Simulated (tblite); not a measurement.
Run report: C4H3N, molecular dynamics

System: C4H3N (cyanoallene), SMILES C=C=CC#N.
Method: GFN2-xTB Langevin dynamics, gas phase (tblite 0.8.0).

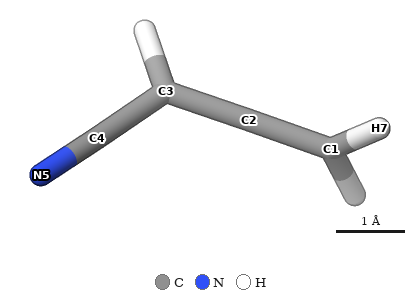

Fig. 1: The structure as given in the input (stick view, seen at a tilt; atoms are numbered from 1 in the order of the input). Bond lengths as drawn: C–C 1.29 to 1.41 Å, C–H 1.08 Å and C–N 1.15 Å.

Input file
```
{"job": {"kind": "md", "xc": "GFN2-xTB", "basis": "xTB", "temperature": 300, "steps": 2000, "every": 50}, "charge": 0, "multiplicity": 1}
C     -1.669638    -0.168029     0.010145
C     -0.434786     0.200620    -0.008581
C      0.821711     0.559614    -0.026509
C      1.867285    -0.385273     0.001550
N      2.730181    -1.139553     0.024310
H     -2.209410    -0.296091     0.934707
H     -2.218115    -0.361237    -0.897797
H      1.121829     1.599363    -0.062390
```

The first line tells a small driver script what to run in tblite; the rest is the geometry in Å.

Machine: 1 CPU thread, shared host.

Run as:
```bash
OMP_NUM_THREADS=1 python <driver script> task.json out
```

What the program printed
```
t/fs     T/K      E/eV
    0.0   234.1   -350.89364
   25.0   102.9   -350.75004
   50.0   159.5   -350.69811
   75.0   242.4   -350.69568
  100.0   154.0   -350.65826
  125.0   160.2   -350.71455
  150.0   209.0   -350.75680
  175.0   231.0   -350.63627
  200.0   263.0   -350.68208
  225.0   337.4   -350.58114
  250.0   400.8   -350.63224
  275.0   307.1   -350.48131
  300.0   372.5   -350.41101
  325.0   380.6   -350.67357
  350.0   386.7   -350.55468
  375.0   435.5   -350.59296
  400.0   363.2   -350.49779
  425.0   395.9   -350.41738
  450.0   565.5   -350.62667
  475.0   260.0   -350.21772
  500.0   334.5   -350.60595
  525.0   186.3   -350.48795
  550.0   443.1   -350.62755
  575.0   282.6   -350.47144
  600.0   506.5   -350.67908
  625.0   263.3   -350.52229
  650.0   252.6   -350.65811
  675.0   249.3   -350.60596
  700.0   208.2   -350.49250
  725.0   223.6   -350.58655
  750.0   219.2   -350.54081
  775.0   403.6   -350.65109
  800.0   266.0   -350.65745
  825.0   284.2   -350.56196
  850.0   396.0   -350.42386
  875.0   449.3   -350.30996
  900.0   556.1   -350.57237
  925.0   442.1   -350.34840
  950.0   461.1   -350.40292
  975.0   364.0   -350.46936
 1000.0   355.8   -350.52149
```

Trajectory as extended XYZ (Å, eV, eV/Å), 25 of the 41 frames kept, from step=0 to step=40
```
8
Properties=species:S:1:pos:R:3:forces:R:3 step=0 time_fs=0.0 energy=-350.89364 temperature=234.1
C    -1.6696   -0.1680    0.0101    0.0002   0.0013  -0.0002
C    -0.4348    0.2006   -0.0086   -0.0006  -0.0004   0.0005
C     0.8217    0.5596   -0.0265   -0.0004  -0.0007   0.0028
C     1.8673   -0.3853    0.0016    0.0051  -0.0058   0.0023
N     2.7302   -1.1396    0.0243   -0.0060   0.0063  -0.0013
H    -2.2094   -0.2961    0.9347    0.0013  -0.0019  -0.0015
H    -2.2181   -0.3612   -0.8978    0.0005   0.0017   0.0008
H     1.1218    1.5994   -0.0624   -0.0001  -0.0005  -0.0035
8
Properties=species:S:1:pos:R:3:forces:R:3 step=2 time_fs=50.0 energy=-350.69811 temperature=159.5
C    -1.6432   -0.1766   -0.0241    0.5567  -0.1372   0.5690
C    -0.3900    0.1491   -0.1496   -0.9431   0.1214   0.1195
C     0.8539    0.5570   -0.2094   -0.8157   1.5740   0.2896
C     1.8597   -0.3374    0.1267   -2.1584   2.2405  -0.8669
N     2.6508   -1.1184    0.2378    3.0982  -2.9098   0.7418
H    -2.1643   -0.0992    0.9371    0.3924   0.1244  -0.3440
H    -2.2241   -0.6948   -0.7595    0.0233   0.0946  -0.4107
H     1.1115    1.6355   -0.3682   -0.1534  -1.1080  -0.0983
8
Properties=species:S:1:pos:R:3:forces:R:3 step=3 time_fs=75.0 energy=-350.69568 temperature=242.4
C    -1.6254   -0.2266   -0.1487   -0.6892  -0.6625  -1.0561
C    -0.4191    0.2042   -0.2930    0.2586  -0.3604   0.6940
C     0.8553    0.5574   -0.2247   -1.1581  -0.0856  -0.6462
C     1.8470   -0.3588    0.1778    0.7198  -0.2727   0.2293
N     2.6815   -1.0947    0.4879   -0.8030   0.6636  -0.2637
H    -2.3154   -0.0561    0.6437    0.2186   0.4950   0.8516
H    -2.2134   -0.8118   -0.8840    0.9339   0.4010  -0.0489
H     1.0870    1.5185   -0.6768    0.5195  -0.1785   0.2400
8
Properties=species:S:1:pos:R:3:forces:R:3 step=5 time_fs=125.0 energy=-350.71455 temperature=160.2
C    -1.6097   -0.1811   -0.4005   -2.0096  -0.4500   1.7202
C    -0.3803    0.1389   -0.3188   -0.0856   0.0068  -0.3829
C     0.8702    0.4865   -0.3076    0.1503   0.5847  -0.0756
C     1.8330   -0.3403    0.2477    2.0000  -1.8839   1.4109
N     2.6169   -1.0306    0.7637   -1.3508   1.2587  -1.0115
H    -2.3170   -0.0805    0.4737    0.9665   0.3106  -0.6810
H    -2.1397   -0.7546   -1.1254    0.3268  -0.0752  -0.8054
H     1.2190    1.4536   -0.6244    0.0022   0.2483  -0.1746
8
Properties=species:S:1:pos:R:3:forces:R:3 step=7 time_fs=175.0 energy=-350.63627 temperature=231.0
C    -1.5903   -0.0421   -0.3584   -1.4346   0.6234   0.1646
C    -0.3490    0.2192   -0.3686    0.9540   0.5041  -0.2833
C     0.9054    0.5224   -0.3087    1.8704  -1.7066   0.9649
C     1.8089   -0.4654    0.3140   -3.8629   4.3768  -2.4328
N     2.5396   -1.1914    0.7313    3.0028  -3.1078   1.8159
H    -2.2154    0.4989    0.3360   -0.1627  -0.3438   0.2779
H    -2.0975   -0.5572   -1.1334   -0.2088  -0.4846  -0.3642
H     1.4174    1.3611   -0.7413   -0.1581   0.1385  -0.1432
8
Properties=species:S:1:pos:R:3:forces:R:3 step=8 time_fs=200.0 energy=-350.68208 temperature=263.0
C    -1.6035    0.1071   -0.3505    1.1242  -0.7333  -1.8075
C    -0.3261    0.2947   -0.3583   -1.7096  -0.4471  -0.1600
C     0.9348    0.4845   -0.2970    2.5665  -0.2966   0.8412
C     1.8312   -0.4617    0.3219    0.4996  -1.8194  -0.1748
N     2.4811   -1.3608    0.6841   -1.2916   2.2052  -0.5638
H    -2.1013    0.3706    0.5006   -1.4865   0.6490   1.6916
H    -2.1319   -0.3586   -1.1766    0.1092   0.1090   0.2743
H     1.4048    1.3763   -0.6624    0.1882   0.3332  -0.1010
8
Properties=species:S:1:pos:R:3:forces:R:3 step=10 time_fs=250.0 energy=-350.63224 temperature=400.8
C    -1.5062    0.4012   -0.4476    0.6793   1.0133   1.6207
C    -0.2155    0.4844   -0.2883   -2.7607   0.0221  -0.4509
C     1.0559    0.3996   -0.3866    3.1262   0.1150   0.2865
C     1.7148   -0.6922    0.2983    0.9317  -0.7128   0.3017
N     2.2717   -1.5528    0.8505   -1.1874   1.7295  -1.1072
H    -2.2542    0.7783    0.2631    0.6070  -0.1740  -0.3144
H    -1.8814    0.0394   -1.3477   -0.5735  -0.7060  -1.1397
H     1.7032    1.2255   -0.8485   -0.8226  -1.2871   0.8034
8
Properties=species:S:1:pos:R:3:forces:R:3 step=12 time_fs=300.0 energy=-350.41101 temperature=372.5
C    -1.4427    0.6463   -0.3266    0.3641  -1.1521   0.9110
C    -0.1636    0.4911   -0.4920   -0.5327   0.2192   0.5996
C     1.1210    0.3615   -0.3493   -0.4728  -1.3914   0.8901
C     1.7184   -0.7441    0.3101   -1.9471   1.6481  -1.6430
N     2.0829   -1.6838    0.8084    1.2990  -2.3583   1.4757
H    -1.8069    0.7436    0.7185    0.1462   0.5905  -1.0105
H    -2.1313    0.2340   -1.0338   -0.3088   0.2608  -0.2360
H     1.8969    0.9671   -0.6100    1.4520   2.1833  -0.9867
8
Properties=species:S:1:pos:R:3:forces:R:3 step=13 time_fs=325.0 energy=-350.67357 temperature=380.6
C    -1.4127    0.6466   -0.2463   -2.3265   0.1895  -0.3853
C    -0.1605    0.5331   -0.3753    2.6730  -0.1023   0.2827
C     1.1551    0.3517   -0.3754   -2.5309  -0.5088   0.0765
C     1.6331   -0.8372    0.1596    1.2363  -1.0174   1.5964
N     2.1061   -1.6724    0.8085   -0.5960   0.5696  -1.0009
H    -1.9126    1.1477    0.6005    0.3335  -0.5280  -0.6289
H    -2.0277    0.2837   -1.0931    0.0646   0.4163   0.7412
H     1.8064    1.0850   -0.7075    1.1459   0.9810  -0.6818
8
Properties=species:S:1:pos:R:3:forces:R:3 step=15 time_fs=375.0 energy=-350.59296 temperature=435.5
C    -1.5462    0.7390   -0.0582    1.0496   0.2270   1.6061
C    -0.2832    0.4740   -0.2181    0.1599  -0.1914  -0.3741
C     0.9801    0.2077   -0.4547    0.1635   1.3010  -1.8871
C     1.7586   -0.7382    0.1841    0.6789  -1.5583   0.6320
N     2.3929   -1.6347    0.5399   -0.3379   0.7630  -0.0147
H    -1.7626    1.4969    0.7223   -0.2439  -0.3741  -0.8563
H    -2.2985    0.0174   -0.2938   -0.2873   0.1634  -0.3891
H     1.5814    0.6271   -1.3542   -1.1827  -0.3305   1.2832
8
Properties=species:S:1:pos:R:3:forces:R:3 step=17 time_fs=425.0 energy=-350.41738 temperature=395.9
C    -1.5497    0.7480    0.3030    3.1663   0.2885   0.7720
C    -0.3316    0.3878   -0.0582   -1.0878   0.3209  -0.6899
C     0.8127    0.1005   -0.6475   -0.0483  -1.7904   2.7115
C     1.7653   -0.8486   -0.0608   -4.2637   2.9916  -2.4751
N     2.5902   -1.4208    0.4228    3.0856  -2.3788   1.8183
H    -1.6197    1.3133    1.2317   -0.1221  -0.0782  -0.2430
H    -2.4122    0.6610   -0.2612   -1.2156  -0.6535  -0.7300
H     1.3466    0.7251   -1.2778    0.4857   1.2999  -1.1638
8
Properties=species:S:1:pos:R:3:forces:R:3 step=18 time_fs=450.0 energy=-350.62667 temperature=565.5
C    -1.4773    0.6840    0.4318   -0.4950  -0.6425  -0.1396
C    -0.3479    0.3812   -0.0830    1.0281   0.1533  -0.4363
C     0.8058    0.1595   -0.6642    0.5868  -1.4300  -1.1488
C     1.7791   -0.7788   -0.1273   -0.7356   1.3949   0.1341
N     2.5676   -1.4135    0.4124   -0.1816  -0.0604  -0.3356
H    -1.7719    1.5000    1.0099    0.3099   1.3386   0.7317
H    -2.3202    0.0400    0.3411   -0.3668  -0.7305  -0.3375
H     0.9660    0.3868   -1.7696   -0.1458  -0.0235   1.5321
8
Properties=species:S:1:pos:R:3:forces:R:3 step=20 time_fs=500.0 energy=-350.60595 temperature=334.5
C    -1.3635    0.7365    0.4567   -0.6980   1.7073   2.1297
C    -0.3231    0.4268   -0.2189    0.3462  -0.4170  -0.1639
C     0.8130    0.0827   -0.7759   -0.0368  -0.8071   0.7873
C     1.6684   -0.8188   -0.0441    1.2683   0.3357   0.0922
N     2.4961   -1.4240    0.5008   -1.5489   0.7363  -0.8241
H    -1.3364    1.7153    1.0896    0.0200  -1.5753  -1.0833
H    -2.2585    0.1570    0.7026    0.4679   0.2075  -0.7537
H     1.0966    0.4092   -1.7585    0.1813  -0.1873  -0.1842
8
Properties=species:S:1:pos:R:3:forces:R:3 step=22 time_fs=550.0 energy=-350.62755 temperature=443.1
C    -1.2922    0.7999    0.4744    0.0194   0.3588   1.0512
C    -0.2375    0.4063   -0.1437   -1.6665   0.5866   0.2335
C     0.7494   -0.0458   -0.8292    0.6259   0.0189  -2.5688
C     1.6560   -0.7888   -0.1000    1.2363  -0.2783   0.2863
N     2.4316   -1.3560    0.5229    0.1321  -0.2938   0.1605
H    -1.3688    1.7381    0.9952    0.3336   0.4502  -0.1707
H    -2.0722    0.1730    0.8469   -0.3754  -0.6006  -0.5383
H     0.9120    0.0875   -1.9500   -0.3055  -0.2418   1.5463
8
Properties=species:S:1:pos:R:3:forces:R:3 step=23 time_fs=575.0 energy=-350.47144 temperature=282.6
C    -1.2056    0.8302    0.6035   -3.2019   2.1644   1.5136
C    -0.3688    0.4457   -0.2644    0.0450   0.2625   0.7164
C     0.6841   -0.0791   -0.7676    1.6570  -0.1217  -2.1049
C     1.6724   -0.7558   -0.0485    2.7015  -2.6603   1.3019
N     2.5171   -1.4353    0.4160   -2.6022   2.2818  -1.2744
H    -1.3096    1.8765    1.0748    0.7466  -1.5568  -0.8102
H    -2.2007    0.3584    0.6985    0.7035  -0.1176   0.0455
H     0.9052    0.0579   -1.8467   -0.0495  -0.2523   0.6120
8
Properties=species:S:1:pos:R:3:forces:R:3 step=25 time_fs=625.0 energy=-350.52229 temperature=263.3
C    -1.3261    0.9564    0.6604    1.1263  -2.5923  -0.8513
C    -0.2399    0.4246    0.1442   -0.8096  -0.1179  -1.3321
C     0.6538   -0.0463   -0.7319   -0.9336   0.1669   1.7343
C     1.7066   -0.8671   -0.2684   -3.4660   3.0816  -1.7559
N     2.5350   -1.4712    0.1621    3.6794  -2.8420   1.7971
H    -1.3272    1.9306    0.9413    0.1678   2.6071   0.9301
H    -2.2337    0.4380    0.9537    0.3577  -0.2980  -0.3379
H     0.5836    0.1413   -1.7861   -0.1220  -0.0053  -0.1842
8
Properties=species:S:1:pos:R:3:forces:R:3 step=27 time_fs=675.0 energy=-350.60596 temperature=249.3
C    -1.3329    0.9350    0.7673    1.1090  -0.3008  -0.2940
C    -0.3548    0.4337    0.0392   -0.9092   1.0068   1.2726
C     0.6643   -0.0219   -0.6396   -1.3286   0.1390  -2.1533
C     1.6869   -0.8413   -0.2157    2.8530  -1.4561   0.8072
N     2.6359   -1.4806    0.0130   -1.9263   1.1146  -0.3080
H    -1.3073    1.9657    1.2358   -0.1350  -1.5317  -0.7412
H    -2.1483    0.2259    0.9797    0.2438   0.8466  -0.0074
H     0.6217    0.0122   -1.7873    0.0933   0.1818   1.4240
8
Properties=species:S:1:pos:R:3:forces:R:3 step=28 time_fs=700.0 energy=-350.49250 temperature=208.2
C    -1.2773    0.9222    0.8353    0.7597  -1.9051  -1.8852
C    -0.3451    0.3562    0.1214    0.7959  -0.1131  -0.7292
C     0.6167   -0.0555   -0.7191   -1.3850   1.1997   2.0618
C     1.7594   -0.7236   -0.2775    1.2438  -2.4451   0.2303
N     2.5653   -1.5128    0.0236   -1.2542   1.8567  -0.4434
H    -1.1740    1.9253    1.0122    0.1852   2.0305   0.9257
H    -2.2445    0.4989    0.8781   -0.6119  -0.4405   0.5437
H     0.4928    0.2955   -1.7165    0.2666  -0.1831  -0.7038
8
Properties=species:S:1:pos:R:3:forces:R:3 step=30 time_fs=750.0 energy=-350.54081 temperature=219.2
C    -1.2043    0.8865    0.7900    0.9575   2.1407   0.9455
C    -0.3145    0.5315   -0.0750   -0.0713  -1.2500   0.2359
C     0.5874   -0.1283   -0.7709    0.3554   1.4705  -0.3637
C     1.6384   -0.8632   -0.1825   -0.7935   0.0134  -0.5738
N     2.5569   -1.4416    0.1698    0.4842  -0.3196   0.3784
H    -0.8564    1.7841    1.4617   -1.0384  -1.5249  -1.1418
H    -2.2375    0.5868    0.8293    0.2336  -0.0826   0.1270
H     0.8254    0.2488   -1.7830   -0.1277  -0.4475   0.3925
8
Properties=species:S:1:pos:R:3:forces:R:3 step=32 time_fs=800.0 energy=-350.65745 temperature=266.0
C    -1.1535    1.1134    0.6892   -0.0132  -1.0375  -0.2649
C    -0.3074    0.4824   -0.0528    0.2478   0.2099   0.1221
C     0.6000   -0.1510   -0.7454    0.6598   0.1565   0.4149
C     1.7423   -0.7980   -0.2130    0.5664  -2.3755   1.6138
N     2.4290   -1.6181    0.2626   -1.0532   2.1838  -1.1622
H    -1.1702    2.1400    0.8861    0.3350   1.2146  -0.0032
H    -1.9697    0.6072    1.1554   -0.3329  -0.4437   0.1407
H     0.5767   -0.3055   -1.7947   -0.4095   0.0918  -0.8611
8
Properties=species:S:1:pos:R:3:forces:R:3 step=33 time_fs=825.0 energy=-350.56196 temperature=284.2
C    -1.1476    1.1329    0.7176    0.4981   2.3286  -1.0792
C    -0.2498    0.4932    0.0355   -1.5554   0.5955   0.8195
C     0.5828   -0.1048   -0.7476    1.6146  -1.5431   0.4292
C     1.6398   -0.9564   -0.2101   -1.4613   1.7424  -1.1128
N     2.4938   -1.5938    0.1873    0.5914  -0.6045   0.3556
H    -1.1079    2.2747    0.7071    0.4895  -1.4043   0.4649
H    -2.1159    0.8629    1.0478   -0.2907  -0.8804   0.2096
H     0.4596   -0.0453   -1.8173    0.1139  -0.2342  -0.0868
8
Properties=species:S:1:pos:R:3:forces:R:3 step=35 time_fs=875.0 energy=-350.30996 temperature=449.3
C    -0.9208    1.2005    0.8455   -1.5982  -0.4661   0.1214
C    -0.2631    0.5612   -0.0336   -1.8884   0.7078   2.0458
C     0.5288   -0.1057   -0.7357    3.4589  -1.9520  -2.0560
C     1.5180   -1.0217   -0.2583    1.1108  -0.4278   0.5749
N     2.3891   -1.6869    0.1247   -1.5613   0.9460  -0.6895
H    -0.6148    2.1615    0.9904    1.1124   2.3259   1.0171
H    -1.9074    1.0516    1.2171   -0.5038  -0.5412  -0.1041
H     0.7306    0.2992   -1.7081   -0.1303  -0.5926  -0.9096
8
Properties=species:S:1:pos:R:3:forces:R:3 step=37 time_fs=925.0 energy=-350.34840 temperature=442.1
C    -0.6724    1.3613    0.8453   -0.7558   1.2124   2.4572
C    -0.1248    0.5855   -0.0259   -1.4846   2.6672   1.6962
C     0.4287   -0.1557   -0.8847    3.4678  -2.8944  -0.8681
C     1.4664   -1.0258   -0.2781   -1.5309   0.4730  -0.6565
N     2.1631   -1.7711    0.2389    0.2090   0.1176  -0.0596
H    -0.3062    2.3451    1.3853   -0.2539  -1.9505  -1.7434
H    -1.5842    1.0414    1.4216    0.8217   0.0897  -0.8439
H     0.4331   -0.2430   -1.9581   -0.4734   0.2849   0.0180
8
Properties=species:S:1:pos:R:3:forces:R:3 step=38 time_fs=950.0 energy=-350.40292 temperature=461.1
C    -0.6158    1.3889    0.8488   -2.0944   3.2175   1.8560
C    -0.1821    0.5767    0.0017    0.8161  -1.2161  -1.2693
C     0.4562   -0.2095   -0.8038    0.1904  -1.4234  -0.3633
C     1.3341   -1.2169   -0.3420    0.9716   1.4330   1.0786
N     2.2549   -1.6087    0.2272   -0.2492  -0.9051  -0.3223
H    -0.2559    2.4338    0.9226    0.3916  -0.8570   0.1806
H    -1.5972    1.3540    1.3491    0.5136  -0.4664  -0.3004
H     0.3826   -0.2234   -1.8597   -0.5396   0.2175  -0.8601
8
Properties=species:S:1:pos:R:3:forces:R:3 step=40 time_fs=1000.0 energy=-350.52149 temperature=355.8
C    -0.8358    1.2731    0.8482    0.4066  -0.6687   0.5241
C    -0.2259    0.6187   -0.0959    0.7361  -0.8539   0.1932
C     0.5241   -0.1910   -0.8535   -1.3866   0.7038   0.1854
C     1.4880   -1.0263   -0.2351    0.3260   0.8017  -0.5197
N     2.3115   -1.6718    0.2377   -0.3069  -0.0389  -0.0275
H    -0.7228    2.3351    0.9684    0.1493   0.1248   0.0211
H    -1.3322    0.7718    1.7094   -0.1788   0.3393  -1.2293
H     0.2974   -0.2622   -1.9372    0.2543  -0.4081   0.8527
```

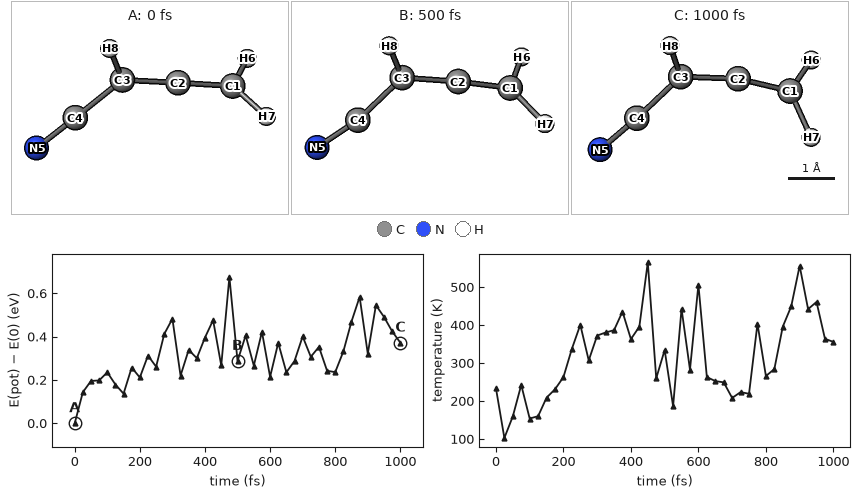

Fig. 2: Frames of the molecular dynamics (ball-and-stick, seen at a tilt) above the curves, on which the letters mark them. The trajectory kept here has 41 frames over 1000 fs. The temperature starts at 234 K, ranges from 103 to 566 K and averages 340 K over the second half. The potential energy ends 0.372 eV above its first value. After an unweighted best fit of the last frame on the first, the root-mean-square displacement is 0.23 Å, and H7 has moved furthest (0.47 Å).

Summary

- outcome: finished
- mean temperature over the second half: 340 K
- trajectory: 41 frames kept, 1000 fs
- wall time: 18 s
- peak memory: 0.18 GiB
